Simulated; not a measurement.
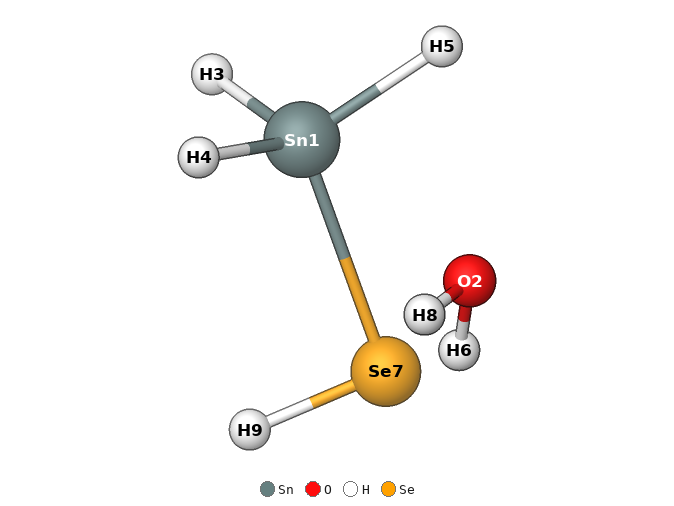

The atoms are numbered. The computed structure is the end point of a PBE0-D4/def2-TZVP optimisation.

Estimate the angles H3–Sn1–Se7, H4–Sn1–Se7, H5–Sn1–Se7, Sn1–Se7–H9.

| angle | degrees |
| --- | --- |
| H3–Sn1–Se7 | 106.9 |
| H4–Sn1–Se7 | 109.3 |
| H5–Sn1–Se7 | 105.9 |
| Sn1–Se7–H9 | 92.3 |

The PBE0-D4/def2-TZVP run behind this (9 atoms in its input) took 44 s (wall time) on 4 threads of Intel Xeon 6975P-C. The host was shared, so the time is rough. The program was a development build.
